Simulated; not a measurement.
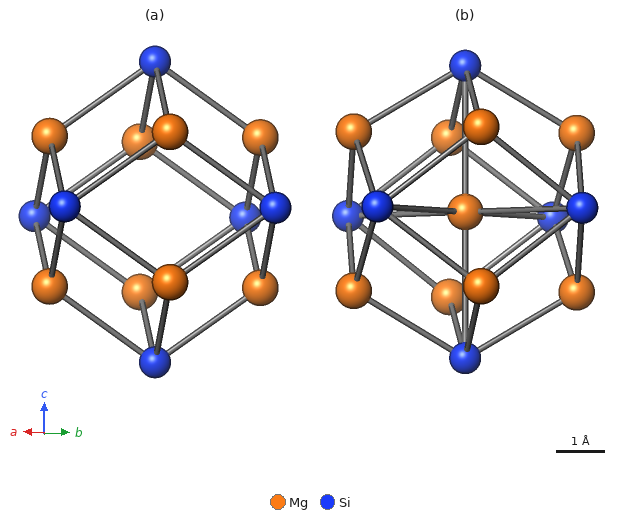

Left: perfect Mg2Si. Right: the same region with one point defect, after relaxing the atoms in a supercell of 96 sites. The picture is a ball-and-stick view of the atoms within 3.3 Å of one point, seen from a free direction.

The calculation used an electronic-structure code, DFT, PBEsol, PAW, plane waves. (plane-wave cutoff 420 eV; k-point mesh 1 × 1 × 1; mesh shifted by (0.25, 0.25, 0.25); no spin polarisation) Fermi-Dirac smearing of 0.01 eV. A uniform background neutralises the charged cell. The axes drawn are those of the host's conventional cell.

**What kind of defect was made?**

An extra magnesium atom is put between the host's atoms (an interstitial).

The charge state of the cell is +2.

**How does the lattice respond?**

The Mg atom starts at a place that has, in the undisturbed host, about 8 Mg at 2.74 Å, 6 Si at 3.16 to 3.17 Å around it and ends with 8 Mg at 2.90 to 2.91 Å, 6 Si at 3.07 to 3.08 Å. Of the host's atoms, a magnesium atom moves furthest from its site, by 0.17 Å.

Limits of the set-up: the cell is charged, on a uniform background, and energies carry no finite-size correction.

Time and hardware: the PBEsol relaxation behind this (97 atoms in its input) needed 4.3 s (wall time) on one NVIDIA GB200 GPU, with 8 threads of Arm Neoverse V2. The machine was shared with other jobs. The program was a development build.
